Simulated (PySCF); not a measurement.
| atom | x (Å) | y (Å) | z (Å) |
| --- | --- | --- | --- |
| C | 2.2384 | -1.1155 | 0.6067 |
| B | 0.9194 | -1.2587 | -0.2132 |
| C | -0.0784 | -0.0098 | -0.3531 |
| C | 0.3290 | 0.6721 | -1.6799 |
| O | 0.0637 | 0.8693 | 0.7557 |
| C | -0.6566 | 2.0824 | 0.6800 |
| O | -1.4534 | -0.3508 | -0.5240 |
| C | -1.9874 | -1.1254 | 0.5221 |
| H | 1.9840 | -1.2394 | 1.6609 |
| H | 2.6730 | -0.1216 | 0.5365 |
| H | 3.0015 | -1.8534 | 0.3722 |
| H | 0.6366 | -2.2405 | -0.7838 |
| H | 1.2771 | 1.1859 | -1.5494 |
| H | 0.4270 | -0.0769 | -2.4598 |
| H | -0.4412 | 1.3797 | -1.9756 |
| H | -0.7270 | 2.4596 | 1.6997 |
| H | -0.1353 | 2.8195 | 0.0594 |
| H | -1.6620 | 1.9207 | 0.2817 |
| H | -1.5125 | -2.1121 | 0.5650 |
| H | -3.0490 | -1.2370 | 0.3082 |
| H | -1.8558 | -0.6310 | 1.4902 |

Geometry: GFN2-xTB.

The calculation used PBE0/pcSseg-1, SCF density, gas phase, non-relativistic in PySCF.

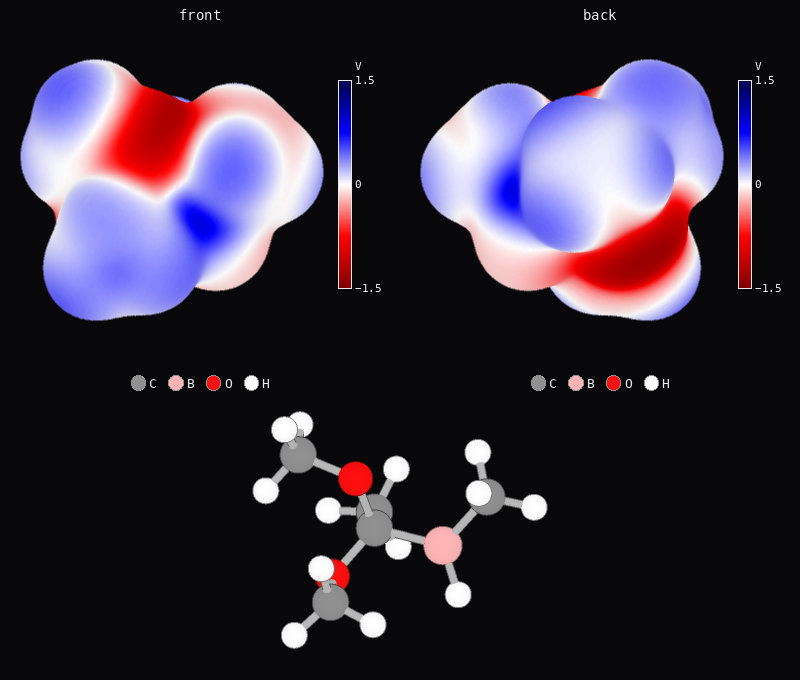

C$_{5}$H$_{13}$BO$_{2}$ (SMILES CBC(C)(OC)OC). The molecular electrostatic potential painted on the density surface at 0.001 e/bohr³, seen from the front and from behind; red is negative and blue positive. The bare structure is drawn below in the same view.

Which sites attract a positive test charge, and which a negative one?

A positive charge is drawn to the negative regions and a negative charge to the positive ones. The most negative region (about −1.3 V, or −30 kcal/mol for a unit charge) lies over O7, the most positive (about +0.8 V, or +18 kcal/mol for a unit charge) over B2. O7 is a likely acceptor of a hydrogen bond.

Timing: the PBE0/pcSseg-1 NMR shielding run behind this (21 atoms in its input) took 82 s of wall time on one thread of Arm Neoverse N1, with a peak memory of 0.92 GiB. The host was shared with other jobs.
